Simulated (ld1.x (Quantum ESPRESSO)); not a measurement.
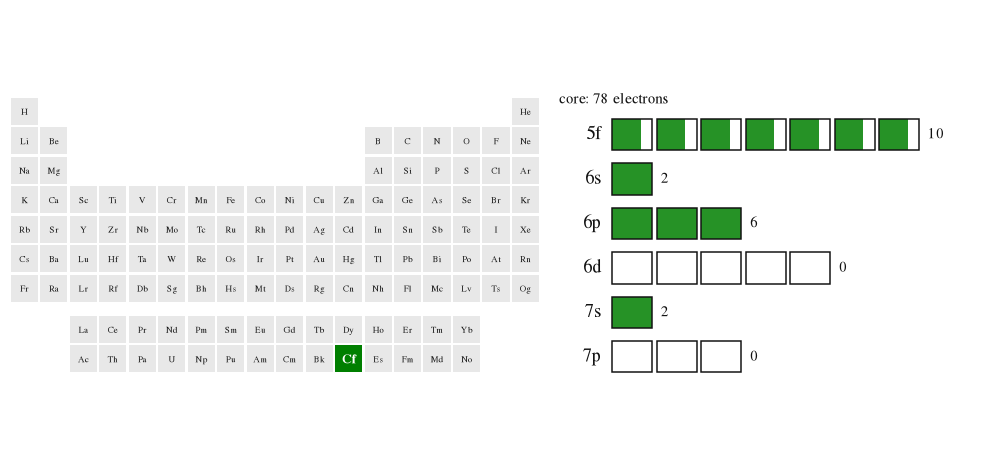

Left, the place of californium in the periodic table; right, the valence shells of the reference configuration: a box for each of the 2l + 1 orbitals, shaded by the share of the shell that is filled, with the electron count at the right.

Pseudopotential generation for Cf

Californium (Cf, Z = 98), core [Xe] 4f14 5d10, reference valence 5f10 6s2 6p6 6d0 7s2 7p0, valence charge 20. Level asked for: TM potential, PBE, scalar-relativistic, made with ld1.x (Quantum ESPRESSO) 7.5.

### Input
```
 &input
   title='Cf', zed=98., rel=1, dft='PBE', iswitch=3,
   config='[Rn] 5f10 6d0 7s2 7p0',
   nld=4, rlderiv=3.20, eminld=-6.0, emaxld=5.0, deld=0.02
 /
 &inputp
   pseudotype=2, tm=.true., lloc=2,
   nlcc=.true., rcore=1.20,
   file_pseudopw='Cf.UPF', file_wfcaegen='ae.wfc', file_wfcncgen='nc.wfc', file_beta='beta', file_chi='chi'
 /
4
6S  1  0   2.00   0.00  1.20  1.20  0.0
6P  2  1   6.00   0.00  2.05  2.05  0.0
5F  4  3  10.00   0.00  1.20  1.20  0.0
6D  3  2   0.00   0.00  2.95  2.95  0.0
 &test
   configts(1)='5f10 6s2 6p6 6d0 7s2 7p0'
 /
```

Run as:
```bash
ld1.x < Cf.in > Cf.out
```

### Output
```
     Program LD1 v.7.5
     --------------------------- All-electron run ----------------------------

     Cf
     scalar relativistic calculation

     atomic number is 98.00
     dft =PBE   lsd =0 sic =0 latt =0  beta=0.20 tr2=1.0E-14
     Exchange-correlation= PBE
                           (   1   4   3   4   0   0   0)
     mesh =1297 r(mesh) = 100.99111 a.u. xmin = -7.00 dx = 0.01250
     1 Ry =  13.60569312 eV, c = 137.03599908

     n l     nl                  e(Ry)          e(Ha)          e(eV)
     1 0     1S 1( 2.00)     -9983.7751     -4991.8875   -135836.1797
     2 0     2S 1( 2.00)     -1913.2494      -956.6247    -26031.0837
     2 1     2P 1( 6.00)     -1548.3192      -774.1596    -21065.9566
     3 0     3S 1( 2.00)      -492.6083      -246.3042     -6702.2776
     3 1     3P 1( 6.00)      -392.9127      -196.4563     -5345.8495
     4 0     4S 1( 2.00)      -129.9930       -64.9965     -1768.6454
     4 1     4P 1( 6.00)       -97.5570       -48.7785     -1327.3308
     3 2     3D 1(10.00)      -315.4545      -157.7273     -4291.9776
     5 0     5S 1( 2.00)       -29.5817       -14.7909      -402.4798
     5 1     5P 1( 6.00)       -19.2710        -9.6355      -262.1952
     4 2     4D 1(10.00)       -68.0646       -34.0323      -926.0661
     6 0     6S 1( 2.00)        -4.1377        -2.0688       -56.2961
     5 2     5D 1(10.00)        -9.2930        -4.6465      -126.4372
     4 3     4F 1(14.00)       -37.8599       -18.9299      -515.1096
     6 1     6P 1( 6.00)        -1.7742        -0.8871       -24.1397
     5 3     5F 1(10.00)        -0.2987        -0.1494        -4.0646
     6 2     6D 1( 0.00)        -0.0558        -0.0279        -0.7596
     7 0     7S 1( 2.00)        -0.2919        -0.1460        -3.9718
     7 1     7P 1( 0.00)        -0.0640        -0.0320        -0.8711

     final scf error:  7.7E-15 reached in  29 iterations

     Etot =  -65891.492463 Ry,  -32945.746231 Ha, -896499.425866 eV

     Ekin =   80038.556483 Ry,   40019.278241 Ha, 1088980.037511 eV
     Encl = -169161.545875 Ry,  -84580.772937 Ha,-2301560.081382 eV
     Eh   =   24292.088846 Ry,   12146.044423 Ha,  330510.706152 eV
     Exc  =   -1060.591917 Ry,    -530.295958 Ha,  -14430.088148 eV

     normalization and overlap integrals

     s(1S/1S) =  1.000000  <r> =   0.0124  <r2> =    0.0002  r(max) =   0.0072
     s(2S/2S) =  1.000000  <r> =   0.0519  <r2> =    0.0032  r(max) =   0.0435
     s(2P/2P) =  1.000000  <r> =   0.0494  <r2> =    0.0030  r(max) =   0.0379
     s(3S/3S) =  1.000000  <r> =   0.1341  <r2> =    0.0206  r(max) =   0.1243
     s(3P/3P) =  1.000000  <r> =   0.1401  <r2> =    0.0228  r(max) =   0.1291
     s(4S/4S) =  1.000000  <r> =   0.2886  <r2> =    0.0939  r(max) =   0.2767
     s(4P/4P) =  1.000000  <r> =   0.3140  <r2> =    0.1119  r(max) =   0.2982
     s(3D/3D) =  1.000000  <r> =   0.1278  <r2> =    0.0191  r(max) =   0.1057
     s(5S/5S) =  1.000000  <r> =   0.5887  <r2> =    0.3873  r(max) =   0.5641
     s(5P/5P) =  1.000000  <r> =   0.6671  <r2> =    0.4993  r(max) =   0.6313
     s(4D/4D) =  1.000000  <r> =   0.3247  <r2> =    0.1211  r(max) =   0.3020
     s(6S/6S) =  1.000000  <r> =   1.3011  <r2> =    1.8937  r(max) =   1.1794
     s(5D/5D) =  1.000000  <r> =   0.7732  <r2> =    0.6788  r(max) =   0.7065
     s(4F/4F) =  1.000000  <r> =   0.3156  <r2> =    0.1159  r(max) =   0.2567
     s(6P/6P) =  1.000000  <r> =   1.6599  <r2> =    3.1175  r(max) =   1.4406
     s(5F/5F) =  1.000000  <r> =   1.2030  <r2> =    1.8385  r(max) =   0.8737
     s(6D/6D) =  1.000000  <r> =   4.0011  <r2> =   20.7498  r(max) =   2.4352
     s(7S/7S) =  1.000000  <r> =   3.9391  <r2> =   17.6986  r(max) =   3.2872
     s(7P/7P) =  1.000000  <r> =   6.4068  <r2> =   47.6895  r(max) =   5.0913

     ------------------------ End of All-electron run ------------------------

     --------------------- Generating NC pseudopotential ---------------------

      Generating local pot.: lloc=2, matching radius rcloc =   2.9500

      Computing core charge for nlcc:

       r > 1.21 : true rho core
       r < 1.21 : rho core = a sin(br)/r    a=   9.61  b=   2.29

      Integrated core pseudo-charge :   8.07

      Wfc   6S  rcut= 1.209  Using Troullier-Martins method

      Wfc   6P  rcut= 2.044  Using Troullier-Martins method

      Wfc   5F  rcut= 1.209  Using Troullier-Martins method

     ------------------- End of pseudopotential generation -------------------

     --------------------------- All-electron run ----------------------------

     Cf
     scalar relativistic calculation

     atomic number is 98.00
     dft =PBE   lsd =0 sic =0 latt =0  beta=0.20 tr2=1.0E-14
     Exchange-correlation= PBE
                           (   1   4   3   4   0   0   0)
     mesh =1297 r(mesh) = 100.99111 a.u. xmin = -7.00 dx = 0.01250
     1 Ry =  13.60569312 eV, c = 137.03599908

     n l     nl                  e(Ry)          e(Ha)          e(eV)
     1 0     1S 1( 2.00)     -9983.7751     -4991.8875   -135836.1797
     2 0     2S 1( 2.00)     -1913.2494      -956.6247    -26031.0837
     2 1     2P 1( 6.00)     -1548.3192      -774.1596    -21065.9566
     3 0     3S 1( 2.00)      -492.6083      -246.3042     -6702.2776
     3 1     3P 1( 6.00)      -392.9127      -196.4563     -5345.8495
     4 0     4S 1( 2.00)      -129.9930       -64.9965     -1768.6454
     4 1     4P 1( 6.00)       -97.5570       -48.7785     -1327.3308
     3 2     3D 1(10.00)      -315.4545      -157.7273     -4291.9776
     5 0     5S 1( 2.00)       -29.5817       -14.7909      -402.4798
     5 1     5P 1( 6.00)       -19.2710        -9.6355      -262.1952
     4 2     4D 1(10.00)       -68.0646       -34.0323      -926.0661
     6 0     6S 1( 2.00)        -4.1377        -2.0688       -56.2961
     5 2     5D 1(10.00)        -9.2930        -4.6465      -126.4372
     4 3     4F 1(14.00)       -37.8599       -18.9299      -515.1096
     6 1     6P 1( 6.00)        -1.7742        -0.8871       -24.1397
     5 3     5F 1(10.00)        -0.2987        -0.1494        -4.0646
     6 2     6D 1( 0.00)        -0.0558        -0.0279        -0.7596
     7 0     7S 1( 2.00)        -0.2919        -0.1460        -3.9718
     7 1     7P 1( 0.00)        -0.0640        -0.0320        -0.8711

     final scf error:  7.7E-15 reached in  29 iterations

     Etot =  -65891.492463 Ry,  -32945.746231 Ha, -896499.425866 eV

     Ekin =   80038.556483 Ry,   40019.278241 Ha, 1088980.037511 eV
     Encl = -169161.545875 Ry,  -84580.772937 Ha,-2301560.081382 eV
     Eh   =   24292.088846 Ry,   12146.044423 Ha,  330510.706152 eV
     Exc  =   -1060.591917 Ry,    -530.295958 Ha,  -14430.088148 eV

     normalization and overlap integrals

     s(1S/1S) =  1.000000  <r> =   0.0124  <r2> =    0.0002  r(max) =   0.0072
     s(2S/2S) =  1.000000  <r> =   0.0519  <r2> =    0.0032  r(max) =   0.0435
     s(2P/2P) =  1.000000  <r> =   0.0494  <r2> =    0.0030  r(max) =   0.0379
     s(3S/3S) =  1.000000  <r> =   0.1341  <r2> =    0.0206  r(max) =   0.1243
     s(3P/3P) =  1.000000  <r> =   0.1401  <r2> =    0.0228  r(max) =   0.1291
     s(4S/4S) =  1.000000  <r> =   0.2886  <r2> =    0.0939  r(max) =   0.2767
     s(4P/4P) =  1.000000  <r> =   0.3140  <r2> =    0.1119  r(max) =   0.2982
     s(3D/3D) =  1.000000  <r> =   0.1278  <r2> =    0.0191  r(max) =   0.1057
     s(5S/5S) =  1.000000  <r> =   0.5887  <r2> =    0.3873  r(max) =   0.5641
     s(5P/5P) =  1.000000  <r> =   0.6671  <r2> =    0.4993  r(max) =   0.6313
     s(4D/4D) =  1.000000  <r> =   0.3247  <r2> =    0.1211  r(max) =   0.3020
     s(6S/6S) =  1.000000  <r> =   1.3011  <r2> =    1.8937  r(max) =   1.1794
     s(5D/5D) =  1.000000  <r> =   0.7732  <r2> =    0.6788  r(max) =   0.7065
     s(4F/4F) =  1.000000  <r> =   0.3156  <r2> =    0.1159  r(max) =   0.2567
     s(6P/6P) =  1.000000  <r> =   1.6599  <r2> =    3.1175  r(max) =   1.4406
     s(5F/5F) =  1.000000  <r> =   1.2030  <r2> =    1.8385  r(max) =   0.8737
     s(6D/6D) =  1.000000  <r> =   4.0011  <r2> =   20.7498  r(max) =   2.4352
     s(7S/7S) =  1.000000  <r> =   3.9391  <r2> =   17.6986  r(max) =   3.2872
     s(7P/7P) =  1.000000  <r> =   6.4068  <r2> =   47.6895  r(max) =   5.0913

     ------------------------ End of All-electron run ------------------------

     Computing logarithmic derivative in   3.18611

       Warning: n=4, l=3 expected 0 nodes, found 1
       Setting wfc to zero for this iteration
       (This warning will only be printed once per wavefunction)

       Warning: n=1, l=0 expected 0 nodes, found 1
       Setting wfc to zero for this iteration
       (This warning will only be printed once per wavefunction)

       Warning: n=2, l=1 expected 0 nodes, found 1
       Setting wfc to zero for this iteration
       (This warning will only be printed once per wavefunction)

       Warning: n=2, l=0 expected 1 nodes, found 2
       Setting wfc to zero for this iteration
       (This warning will only be printed once per wavefunction)

 %%%%%%%%%%%%%%%%%%%%%%%%%%%%%%%%%%%%%%%%%%%%%%%%%%%%%%%%%%%%%%%%%%%%%%%%%%%%%%
     Error in routine run_pseudo (1):
     Errors in PS-KS equation
 %%%%%%%%%%%%%%%%%%%%%%%%%%%%%%%%%%%%%%%%%%%%%%%%%%%%%%%%%%%%%%%%%%%%%%%%%%%%%%

     stopping ...
```

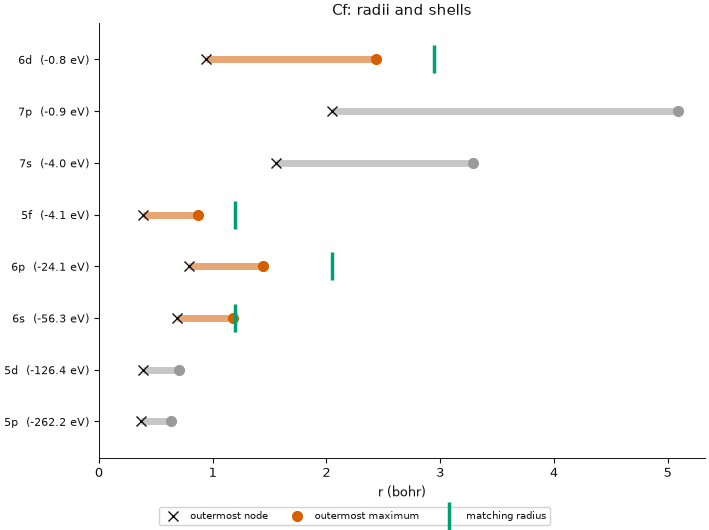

Outer shells of the all-electron reference atom: each bar runs from the outermost node (or the nucleus) to the outermost maximum of u(r); the tick is the radius chosen for the pseudo-wave. Shells without a tick have no pseudo-wave of their own. Levels, nodes and maxima are from ld1.x, scalar-relativistic.

- Radii against the shells: 6s: 1.20 bohr, outside the maximum; 6p: 2.05 bohr, outside the maximum; 5f: 1.20 bohr, outside the maximum; 6d: 2.95 bohr, outside the maximum.

### Outcome

```
 quantity                      value
  outcome        ended with an error
 hardware  1 CPU thread, shared host
wall time                     0.77 s
```

### What went wrong

The generator stopped with the message “run_pseudo: Errors in PS-KS equation”. In words: the pseudo-atom solver did not find the valence states with the expected number of nodes, which is the usual sign of a ghost state.
